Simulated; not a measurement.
# Cu(111) with 4 layers of random Cu-Au, 2x2: scattering by chemical disorder

Wanted: resistance against the alloy's length, first Cu(111) with 4 layers of random Cu-Au, 2x2.

Program: an electronic-structure code. Level of theory: plane-wave DFT, PBE, PAW files; ballistic transport by layer matching (Landauer), zero bias; PAW set soft_1. Results are calculated unless marked as measured.

## 1. Set-up

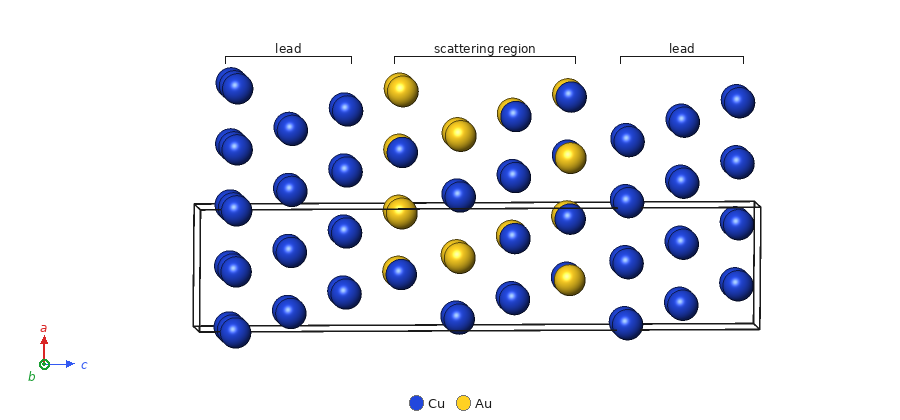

The cell as given, from the side, with the c axis across the page (copper blue, gold yellow). 2×1×1 cells are drawn. Some periodic images of atoms are drawn too.

The cell holds 40 atoms: 32 Cu and 8 Au. Its edges and angles: a = 5.112 Å, b = 5.112 Å, c = 20.923 Å, α = 93.5°, β = 86.5°, γ = 120.0°. It derives from Cu. Regions: lead, 24 atoms (24 Cu); scattering region, 16 atoms (8 Au and 8 Cu). The structure is stacked along c, and the current runs across the ab planes.

## 2. With 4 alloy layers

In 4 layers a share of 0.5 of the sites is given to Au at random. The layers about the cell's end stay perfect and serve as the lead. Disorder leaves little or no symmetry, which makes such runs dear. Energies from -0.05 to 0.05 eV in steps of 0.05 eV are too few for the program's thermal sum, so it prints no conductance; for a metal the transmission near the Fermi level serves, at a fraction of the cost.

input.yaml reads:

```yaml
crystal:
  lattice:
    - [5.1123254594, 0.0, 0.0]
    - [-2.5561627297, 4.4274037203, 0.0]
    - [1.2780813649, -0.73790062, 20.8709812911]
  atoms:
    - { symbol: Cu, position: [0.9916666667, 0.0083333333, 0.05] }
    - { symbol: Cu, position: [0.9916666667, 0.5083333333, 0.05] }
    - { symbol: Cu, position: [0.4916666667, 0.0083333333, 0.05] }
    - { symbol: Cu, position: [0.4916666667, 0.5083333333, 0.05] }
    - { symbol: Cu, position: [0.1416666667, 0.3583333333, 0.15] }
    - { symbol: Cu, position: [0.1416666667, 0.8583333333, 0.15] }
    - { symbol: Cu, position: [0.6416666667, 0.3583333333, 0.15] }
    - { symbol: Cu, position: [0.6416666667, 0.8583333333, 0.15] }
    - { symbol: Cu, position: [0.2916666667, 0.2083333333, 0.25] }
    - { symbol: Cu, position: [0.2916666667, 0.7083333333, 0.25] }
    - { symbol: Cu, position: [0.7916666667, 0.2083333333, 0.25] }
    - { symbol: Cu, position: [0.7916666667, 0.7083333333, 0.25] }
    - { symbol: Au, position: [0.9416666667, 0.0583333333, 0.35] }
    - { symbol: Au, position: [0.9416666667, 0.5583333333, 0.35] }
    - { symbol: Au, position: [0.4416666667, 0.0583333333, 0.35] }
    - { symbol: Cu, position: [0.4416666667, 0.5583333333, 0.35] }
    - { symbol: Cu, position: [0.0916666667, 0.4083333333, 0.45] }
    - { symbol: Cu, position: [0.0916666667, 0.9083333333, 0.45] }
    - { symbol: Au, position: [0.5916666667, 0.4083333333, 0.45] }
    - { symbol: Au, position: [0.5916666667, 0.9083333333, 0.45] }
    - { symbol: Cu, position: [0.2416666667, 0.2583333333, 0.55] }
    - { symbol: Cu, position: [0.2416666667, 0.7583333333, 0.55] }
    - { symbol: Au, position: [0.7416666667, 0.2583333333, 0.55] }
    - { symbol: Cu, position: [0.7416666667, 0.7583333333, 0.55] }
    - { symbol: Au, position: [0.8916666667, 0.1083333333, 0.65] }
    - { symbol: Cu, position: [0.8916666667, 0.6083333333, 0.65] }
    - { symbol: Cu, position: [0.3916666667, 0.1083333333, 0.65] }
    - { symbol: Au, position: [0.3916666667, 0.6083333333, 0.65] }
    - { symbol: Cu, position: [0.0416666667, 0.4583333333, 0.75] }
    - { symbol: Cu, position: [0.0416666667, 0.9583333333, 0.75] }
    - { symbol: Cu, position: [0.5416666667, 0.4583333333, 0.75] }
    - { symbol: Cu, position: [0.5416666667, 0.9583333333, 0.75] }
    - { symbol: Cu, position: [0.1916666667, 0.3083333333, 0.85] }
    - { symbol: Cu, position: [0.1916666667, 0.8083333333, 0.85] }
    - { symbol: Cu, position: [0.6916666667, 0.3083333333, 0.85] }
    - { symbol: Cu, position: [0.6916666667, 0.8083333333, 0.85] }
    - { symbol: Cu, position: [0.8416666667, 0.1583333333, 0.95] }
    - { symbol: Cu, position: [0.8416666667, 0.6583333333, 0.95] }
    - { symbol: Cu, position: [0.3416666667, 0.1583333333, 0.95] }
    - { symbol: Cu, position: [0.3416666667, 0.6583333333, 0.95] }
kpoints:
  mp_grid: { grid: [5, 5, 1] }
hamiltonian:
  xc: pbe
  pseudopotentials: { kind: paw, paw: { folder: soft_1 } }
scf:
  occupations: { method: fermi_dirac, width: 0.1 }
output:
  transmission:
    leads: [[0, 4]]
    kmesh: [10, 10]
    e_range: [-0.05, 0.05]
    de: 0.05
  write_potential: true
  write_density: true
  volumetric_format: npy
```

Command:

```sh
$ dft run input.yaml --threads 4 --pin off --max-ram 15360MiB --backend cpu --events-out ev --progress --plain --runs-dir out
```

Numbers of over 12 decimals in the logs are rounded to 6 here.

The program printed:

```text
Engine: dft, aarch64-unknown-linux-gnu
Pseudopotentials: kind: paw
Pseudopotential: Cu, paw, valence charge 19, recommended cutoff 420 eV (normal), soft_1/Cu.paw
Pseudopotential: Au, paw, valence charge 19, recommended cutoff 420 eV (normal), soft_1/Au.paw
Functional definition: PBE
  parameter kappa = 0.804
  parameter beta = 0.066725
  exchange = pbe_x(kappa = kappa, mu = beta*pi^2/3)
  correlation = pbe_c(beta = beta)
Crystal: 40 atoms, lattice volume = 472.401 Å³
Basis set: ecut = 420 eV, 9295 PW (Γ)
Bands: 456, of which v1, the nominal top of the filled ones, is band 380 counted from 1 (379 counted from 0)
Symmetry: 1 space group operations
Space group: P1 (ITA 1), of the structure as read, at distance tolerance 7.8e-5 Å
k-points: 13 of 25 (time reversal used)
Non-local potential: Cu, projectors of the file, l = 0: 3, l = 1: 2, l = 2: 3, l = 3: 1
Non-local potential: Au, projectors of the file, l = 0: 3, l = 1: 2, l = 2: 2, l = 3: 1
PAW form: soft (Blöchl's): semilocal exchange-correlation on the pseudo side does not see the compensation charge
PAW one-centre angular grid: Cu, 590 points (default); XC on 64 Gauss nodes
PAW one-centre angular grid: Au, 590 points (default); XC on 64 Gauss nodes
Initial density: superposition of atomic densities (chi_scale 0.1, normalization cell, long waves of neutral atoms (reshape's long-wave potential 18.10 eV rms, cloud 2.68 Å wide))
Initial wavefunctions: pseudopotential atomic-orbital guess
Functional: x = pbe(κ = 0.804, μ = 0.219515), c = pbe(β = 0.066725)
SCF iter   1: F=—  HF=-317287.104110 eV  |F-HF|=—  |Δ(HF+E_count)|=         —  Δρ=2.36e-1  dr2=2.37e3  ethr=3.10e-3  ⟨swp⟩=4.2  Hψ=17562  notcnv=0  defer=140
preconditioner: auto → Kerker (q_TF=auto, 2.953 Å⁻¹)  [metal: Δε(μ)=0.009 eV  Ē_g=10.632 eV  σ=0.100 eV  W_gap=0.02  n_scr=218 (ndim 8)  ℏωp=35.8 eV  f_vac=0.000  D(μ)=18.94/eV (n_scr^D=152)]
SCF iter   2: F=—  HF=-317237.664314 eV  |F-HF|=—  |Δ(HF+E_count)|=    4.94e1  Δρ=1.24e-1  dr2=8.60e2  ethr=3.10e-3  ⟨swp⟩=2.0  Hψ=10341  notcnv=0  defer=644
SCF iter   3: F=—  HF=-317213.801575 eV  |F-HF|=—  |Δ(HF+E_count)|=    2.39e1  Δρ=4.44e-2  dr2=1.18e2  ethr=3.10e-3  ⟨swp⟩=2.1  Hψ=9925  notcnv=0  defer=704
SCF iter   4: F=—  HF=-317210.122220 eV  |F-HF|=—  |Δ(HF+E_count)|=    3.68e0  Δρ=3.18e-2  dr2=7.99e1  ethr=3.10e-3  ⟨swp⟩=2.2  Hψ=9062  notcnv=0  defer=725
SCF iter   5: F=—  HF=-317208.117192 eV  |F-HF|=—  |Δ(HF+E_count)|=    2.01e0  Δρ=1.18e-2  dr2=1.96e1  ethr=3.10e-3  ⟨swp⟩=2.8  Hψ=5959  notcnv=0  defer=725
SCF iter   6: F=—  HF=-317207.542062 eV  |F-HF|=—  |Δ(HF+E_count)|=   5.75e-1  Δρ=1.38e-2  dr2=7.07e0  ethr=2.58e-3  ⟨swp⟩=2.0  Hψ=7019  notcnv=0  defer=725
SCF iter   7: F=—  HF=-317207.408405 eV  |F-HF|=—  |Δ(HF+E_count)|=   1.34e-1  Δρ=4.35e-3  dr2=1.48e0  ethr=9.31e-4  ⟨swp⟩=2.2  Hψ=5395  notcnv=0  defer=725
SCF iter   8: F=—  HF=-317207.382308 eV  |F-HF|=—  |Δ(HF+E_count)|=   2.61e-2  Δρ=2.73e-3  dr2=5.96e-1  ethr=1.95e-4  ⟨swp⟩=1.2  Hψ=5327  notcnv=0  defer=723
SCF iter   9: F=—  HF=-317207.368082 eV  |F-HF|=—  |Δ(HF+E_count)|=   1.42e-2  Δρ=8.09e-4  dr2=8.69e-2  ethr=7.85e-5  ⟨swp⟩=1.2  Hψ=6713  notcnv=0  defer=722
SCF iter  10: F=—  HF=-317207.367127 eV  |F-HF|=—  |Δ(HF+E_count)|=   9.56e-4  Δρ=6.78e-4  dr2=1.10e-2  ethr=1.14e-5  ⟨swp⟩=1.0  Hψ=5206  notcnv=0  defer=722
SCF iter  11: F=—  HF=-317207.366736 eV  |F-HF|=—  |Δ(HF+E_count)|=   3.91e-4  Δρ=6.30e-4  dr2=5.69e-3  ethr=1.44e-6  ⟨swp⟩=2.0  Hψ=7777  notcnv=0  defer=722
SCF iter  12: F=—  HF=-317207.366409 eV  |F-HF|=—  |Δ(HF+E_count)|=   3.27e-4  Δρ=1.07e-4  dr2=7.44e-4  ethr=7.49e-7  ⟨swp⟩=2.0  Hψ=5979  notcnv=0  defer=722
SCF iter  13: F=—  HF=-317207.366408 eV  |F-HF|=—  |Δ(HF+E_count)|=   3.02e-7  Δρ=6.80e-5  dr2=2.26e-4  ethr=9.79e-8  ⟨swp⟩=1.0  Hψ=5206  notcnv=0  defer=722
SCF iter  14: F=—  HF=-317207.366389 eV  |F-HF|=—  |Δ(HF+E_count)|=   1.97e-5  Δρ=7.08e-5  dr2=5.35e-5  ethr=2.97e-8  ⟨swp⟩=1.0  Hψ=5206  notcnv=0  defer=722
SCF iter  15: F=—  HF=-317207.366302 eV  |F-HF|=—  |Δ(HF+E_count)|=   8.64e-5  Δρ=2.19e-5  dr2=1.03e-5  ethr=7.04e-9  ⟨swp⟩=2.0  Hψ=7384  notcnv=0  defer=722
SCF iter  16: F=—  HF=-317207.366302 eV  |F-HF|=—  |Δ(HF+E_count)|=   1.80e-7  Δρ=1.20e-5  dr2=1.97e-6  ethr=1.35e-9  ⟨swp⟩=1.7  Hψ=5252  notcnv=0  defer=722
SCF iter  17: F=—  HF=-317207.366302 eV  |F-HF|=—  |Δ(HF+E_count)|=   1.03e-8  Δρ=1.01e-5  dr2=3.84e-7  ethr=2.60e-10  ⟨swp⟩=2.0  Hψ=10123  notcnv=0  defer=722
SCF iter  18: F=—  HF=-317207.366302 eV  |F-HF|=—  |Δ(HF+E_count)|=   1.01e-7  Δρ=2.96e-6  dr2=1.13e-7  ethr=1.32e-11  ⟨swp⟩=10.2  Hψ=25014  notcnv=0
SCF iter  19: F=-317207.366302 eV  HF=-317207.366302 eV  |F-HF|=1.30e-8  |Δ(HF+E_count)|=   2.97e-9  Δρ=8.87e-7  dr2=1.35e-8  ethr=1.32e-11  ⟨swp⟩=2.0  Hψ=10919  notcnv=0
SCF 1 converged in 19 iterations: F = -317207.366302 eV  dr2 = 1.35e-8
  greatest PAW one-centre occupation: 1.000 electrons in one spin orbital (limit 2), on the Au atom at site 27 (counted from 0), in its partial waves of l = 0
transmission: 162 of 1560 steps passed
transmission: 315 of 1560 steps passed
[...]
transmission: 1560 of 1560 steps passed
SCF converged after 19 iterations
Free energy (F): -317207.366302 eV
Harris-Foulkes:  -317207.366302 eV  (|F-HF|=1.30e-8)
Internal energy: -317206.893869 eV  (E = F + TS)
E sigma→0 (E₀):  -317207.130086 eV
Entropy (-TS):   -0.472433 eV (-11.811 meV/atom)
Fermi energy:    19.663919 eV
--- Per-component energies (eV) ---
  E_band       = -11840.180177
  E_kinetic    = 13077.877827
  E_local      = -153294.993189  (includes V_loc(G=0)·N_el)
  E_nonlocal   = 29280.329153
  E_hartree    = 65500.562419
  E_xc         = -3968.013673
  E_vxc        = -4994.766769  (∫ρ·V_xc dr)
  E_paw        = -135943.095578  (= ΣΔE_a)
  E_vpaw       = -26909.793471  (= ΣTr[D̂ρ^β])
  E_aug_tail   = 0.046054  (compensation charges beyond the density's cutoff)
  E_ewald      = -131859.606884
  E_smearing   = -0.472433  (= −TS)
  E_closure    = -0.000000  (closes the sum)
  Σ components = -317207.366302   (vs F -317207.366302, Δ=0.00e0)
--- Band table (eV; the first three rows and the last of 13) ---
  k-point 0: bands = [... 376 lower, 19.4941, 19.8981, 19.9103, 20.0814, 20.0905, 20.2819, 20.4588, 20.4777, ... 72 higher]
  k-point 1: bands = [... 376 lower, 19.1161, 19.2510, 19.3995, 19.5929, 19.6615, 19.7212, 19.7559, 19.8900, ... 72 higher]
  k-point 2: bands = [... 376 lower, 19.4232, 19.4875, 19.5382, 19.5791, 19.6435, 19.7563, 19.9230, 20.0694, ... 72 higher]
  k-point 12: bands = [... 376 lower, 18.5591, 19.2801, 19.3089, 19.5885, 19.7155, 19.8747, 20.2227, 20.9906, ... 72 higher]
--- Transmission ---
  basis      : 199 plane waves across, 30 finite elements along
  points     : 52, standing for a mesh of 10 x 10
  energies   : 3 from -0.050000 to 0.050000 eV about the Fermi level, 0.050000 eV apart; the leads are filled to 0.000000 eV, and channels, transmission and decay are at 0.000000 eV
  crystal 0  : Cu4, at the sites [0, 4], period 2.0871 Å, over 12.52 Å; its Hamiltonian steps by up to 6.8 meV
    offset         : up to 0.0000 Å between an atom of the period and one for which it stands
    channels       : 3.210000e0 a spin
    conductance    : none, the energies end too early or step too widely for 300 K: set another output.transmission.e_range or a lower de, or, where they end at an eighth of basis.ecutwfc, a higher one
  junction   : crystal 0 to crystal 0, 0.70 to 19.48 Å
    transmission   : 2.854433e0 a spin
    conductance    : none, the energies end too early or step too widely for 300 K: set another output.transmission.e_range or a lower de, or, where they end at an eighth of basis.ecutwfc, a higher one
```

Elapsed: 12 min, on 4 threads of Arm Neoverse V1, shared host; peak memory 4.9 GiB.

Reading the cycles: dr2 is the Hartree energy of the density residual (eV), the measure of convergence; HF is the Harris–Foulkes estimate of the energy, which meets the free energy F at convergence.

This step gave:

| Quantity | Value |
| --- | --- |
| free energy | -317207.3663 eV |
| energy at zero smearing | -317207.1301 eV |
| Fermi energy | 19.66 eV |
| cell area | 22.63 Å² |
| transmission per spin nearest the Fermi level | 2.854 |
| open channels per spin nearest the Fermi level | 3.21 |
| step of the lead's potential | 6.8 meV |

Per spin. The transmission, zone mean by energy, zero at the Fermi level:

| energy (eV) | transmission, zone mean |
| --- | --- |
| -0.0500 | 2.85 |
| 0.0000 | 2.85 |
| 0.0500 | 2.85 |

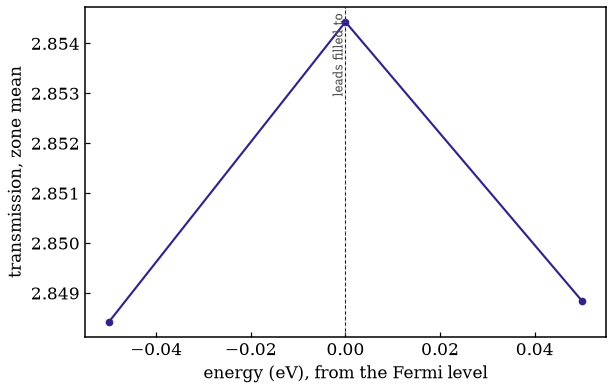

Transmission, zone mean, plotted against energy.

Per spin. The open channels, zone mean, lead stays at 3.21 for energy from -0.05 to 0.05 eV.

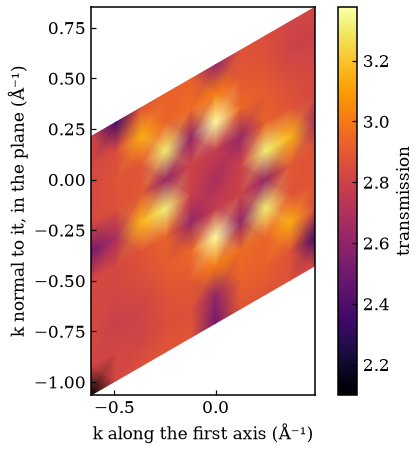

Transmission over k1 and k2. At 0.0000 eV from the Fermi level.

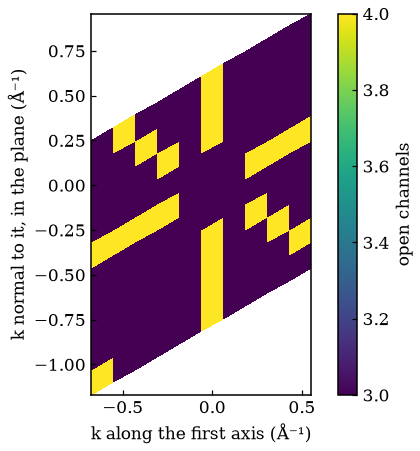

Open channels over k1 and k2. At 0.0000 eV from the Fermi level.

Over the solved energies the transmission per spin lies between 2.85 and 2.85, out of 3.21 channels of the lead on average (up to 3.21).

[end of part 1 of 2]

[Logs are printed without paths, hosts, clocks, repeated set-up lines and the standing remarks that a program may print on its own settings, such as how far it seeks lower states.]

[Hosts, paths, dates, database ids (printed as entryN), source tags and the programs' standing remarks are cut or masked in the printed files.]
